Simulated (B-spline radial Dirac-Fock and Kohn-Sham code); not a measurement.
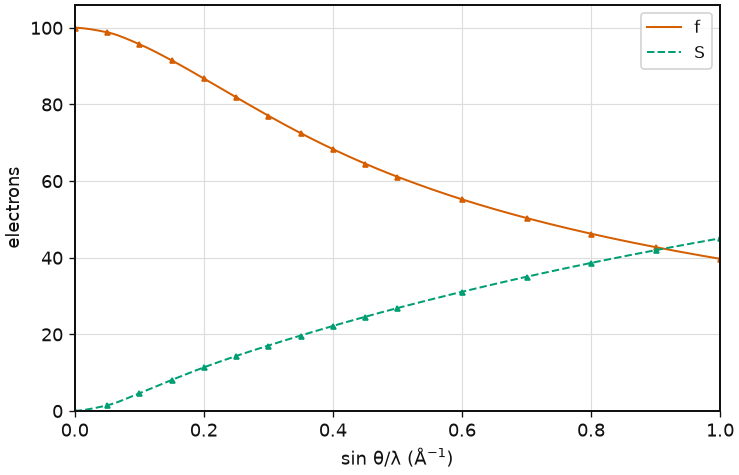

The X-ray form factor f and the incoherent scattering function S against sin θ/λ. Method: the spherical Dirac–Fock density (average of configuration), S by Waller and Hartree (computed with a radial B-spline solver).

### The nuclear charge is 101. What is the species?

Md⁺: f(0) = 100 electrons, so the charge is 101 − 100 = +1.
